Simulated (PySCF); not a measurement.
Excited-state calculation of C₃H₂BF₃O

System: C₃H₂BF₃O.
Method: TDDFT CAM-B3LYP/def2-SVPD, vertical, gas phase, core orbitals frozen in the response (PySCF 2.14.0).

The geometry comes from this level: GFN2-xTB.

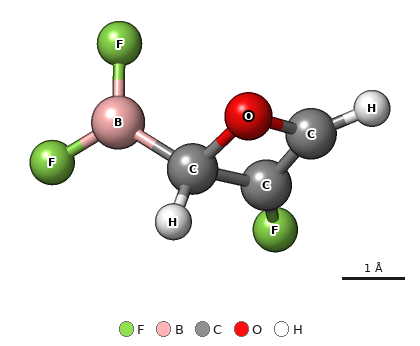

Fig. 1: The structure (ball-and-stick view, seen at a tilt).

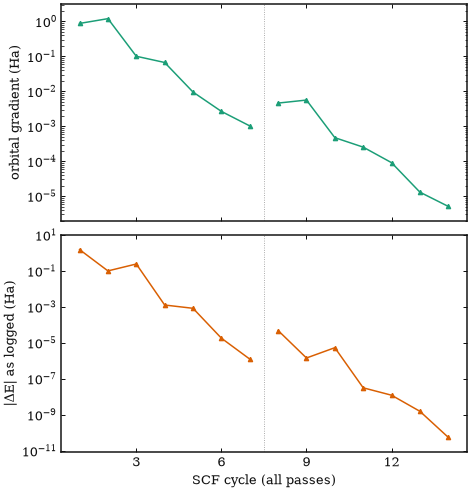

Fig. 2: Convergence of the self-consistent field: orbital gradient and size of the energy change against the SCF cycle. The dotted line marks the change from a coarse to the final integration grid. The first 7 cycles use a coarse grid, the final grid takes over at cycle 8, and the field converges after 14 cycles in all.

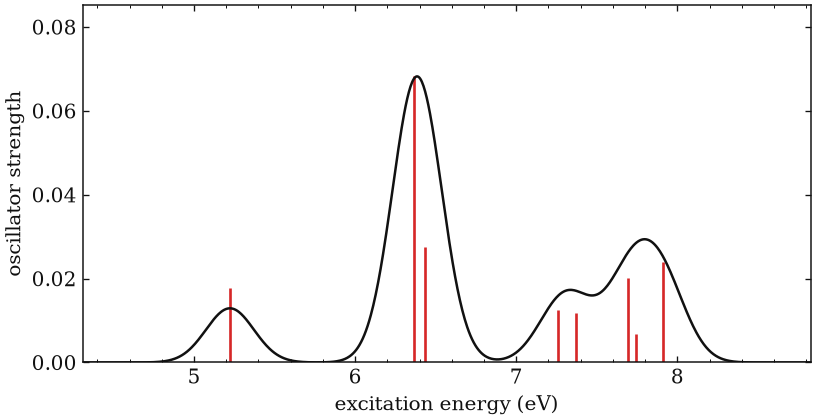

Fig. 3: Computed excitations as sticks (degenerate states added up, dark ones marked on the axis), with a Gaussian envelope of 0.35 eV full width at half maximum, scaled to the tallest. Of the 8 states the lowest lies at 5.22 eV (f = 0.018); the strongest line is at 6.37 eV, or 195 nm (f = 0.068).

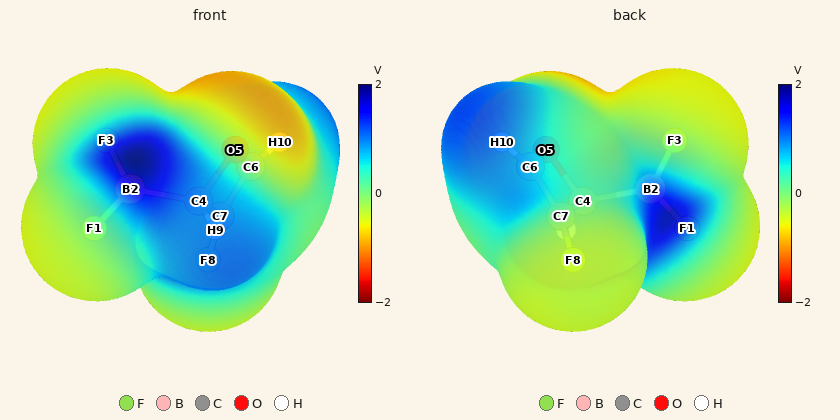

Fig. 4: The molecular electrostatic potential painted on the density surface at 0.001 e/bohr³, seen at a tilt and from behind; red is negative and blue positive.

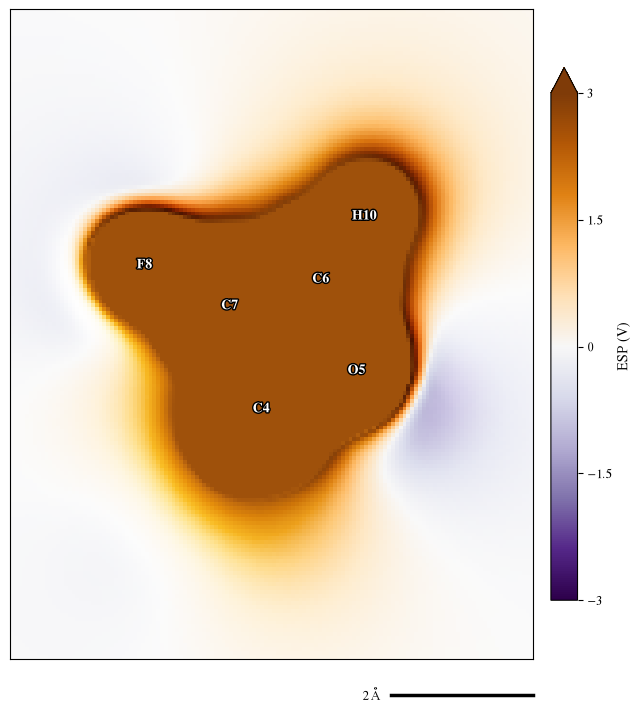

Fig. 5: Molecular electrostatic potential on the plane of atoms C4, C7 and C6. Atoms in the plane: C, O, F and H.

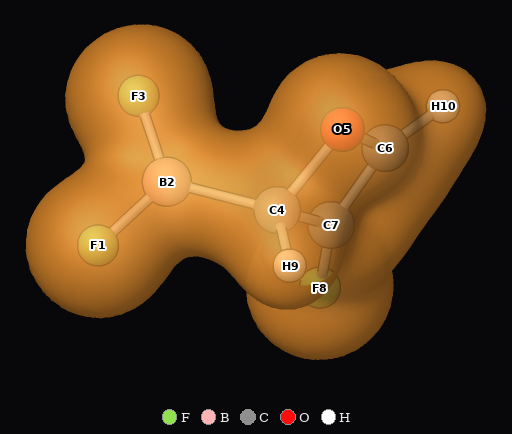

Fig. 6: Isosurface of the electron density at 0.2 e/Å³ (orange), seen at a tilt. At this value the surface is in one piece. On the grid the lowest density along these lines, outside the cores, is 1.6 e/Å³ (B–F, 1.31 Å), 1.8 e/Å³ (C–F, 1.33 Å), 2.3 e/Å³ (C–C, 1.33 Å) and 1.9 e/Å³ (C–O, 1.38 Å).

The input that produced these results follows, with the program's output.

## Input file
```
{"job": {"kind": "uv", "xc": "CAM-B3LYP", "basis": "def2-SVPD", "nstates": 8, "ntriplets": 3}, "charge": 0, "multiplicity": 1}
F     -2.223659    -0.668198    -1.358601
B     -1.558793    -0.051988    -0.411087
F     -2.085168     1.066898     0.011528
C     -0.170991    -0.613059     0.124114
O      0.247392    -0.098269     1.414447
C      1.310561     0.550420     0.812212
C      1.044456     0.109505    -0.416583
F      1.526742     0.258518    -1.646447
H     -0.099076    -1.702604     0.104889
H      2.017417     1.153432     1.343002
```

The first line tells a small driver script what to run in PySCF; the rest is the geometry in Å.

Launch command:
```bash
OMP_NUM_THREADS=1 python <driver script> task.json out
```

## Output
```
coarse grid: 9928 points
cycle   1  E = -514.4103127403  dE =  1.528e+00  |g| = 8.743e-01  |ddm| = 4.643e+00
cycle   2  E = -514.3105380123  dE =  9.977e-02  |g| = 1.198e+00  |ddm| = 2.142e+00
cycle   3  E = -514.5521433362  dE = -2.416e-01  |g| = 1.006e-01  |ddm| = 1.251e+00
cycle   4  E = -514.5534073622  dE = -1.264e-03  |g| = 6.675e-02  |ddm| = 1.852e-01
cycle   5  E = -514.5542365286  dE = -8.292e-04  |g| = 9.515e-03  |ddm| = 7.812e-02
cycle   6  E = -514.5542546270  dE = -1.810e-05  |g| = 2.663e-03  |ddm| = 1.495e-02
cycle   7  E = -514.5542558712  dE = -1.244e-06  |g| = 1.023e-03  |ddm| = 3.790e-03
final grid: 101600 points
cycle   8  E = -514.6341976721  dE = -4.831e-05  |g| = 4.602e-03  |ddm| = 7.400e-02
cycle   9  E = -514.6341962420  dE =  1.430e-06  |g| = 5.616e-03  |ddm| = 1.212e-02
cycle  10  E = -514.6342015850  dE = -5.343e-06  |g| = 4.714e-04  |ddm| = 5.444e-03
cycle  11  E = -514.6342016164  dE = -3.145e-08  |g| = 2.527e-04  |ddm| = 8.703e-04
cycle  12  E = -514.6342016286  dE = -1.216e-08  |g| = 9.072e-05  |ddm| = 3.637e-04
cycle  13  E = -514.6342016301  dE = -1.548e-09  |g| = 1.300e-05  |ddm| = 1.216e-04
cycle  14  E = -514.6342016302  dE = -5.514e-11  |g| = 5.089e-06  |ddm| = 3.087e-05
converged SCF energy = -514.6342016302

Static polarisability (au): isotropic 49.146, principal 40.879 48.322 58.237

Singlet excitations
state   eV       nm        f      main configurations
  1   5.2227    237.4   0.01774   H->L 0.94
  2   6.3654    194.8   0.06823   H->L+2 0.70, H->L+1 0.18
  3   6.4337    192.7   0.02745   H->L+1 0.61, H->L+2 0.20, H->L+3 0.11
  4   7.2602    170.8   0.01255   H->L+3 0.52, H->L+4 0.32
  5   7.3687    168.3   0.01176   H->L+3 0.27, H->L+5 0.25, H->L+4 0.25
  6   7.6941    161.1   0.02017   H-1->L 0.77, H->L+6 0.13
  7   7.7462    160.1   0.00690   H->L+6 0.30, H->L+4 0.29, H->L+5 0.14
  8   7.9121    156.7   0.02398   H->L+5 0.49, H->L+6 0.31

Triplet excitations (Tamm-Dancoff, eV): 3.9713 5.0124 6.2069
```

## Summary

```csv
quantity,value
outcome,converged
total energy,−514.634202 hartree
HOMO,−8.44 eV
LUMO,0.28 eV
dipole moment,1.29 D
mean polarisability,49.15 a.u.
lowest singlet excitation,5.22 eV
hardware,"1 CPU thread, shared host"
wall time,58 s
peak memory,0.79 GiB
```

Hardware: one thread of Arm Neoverse N1. The machine was shared with other jobs.
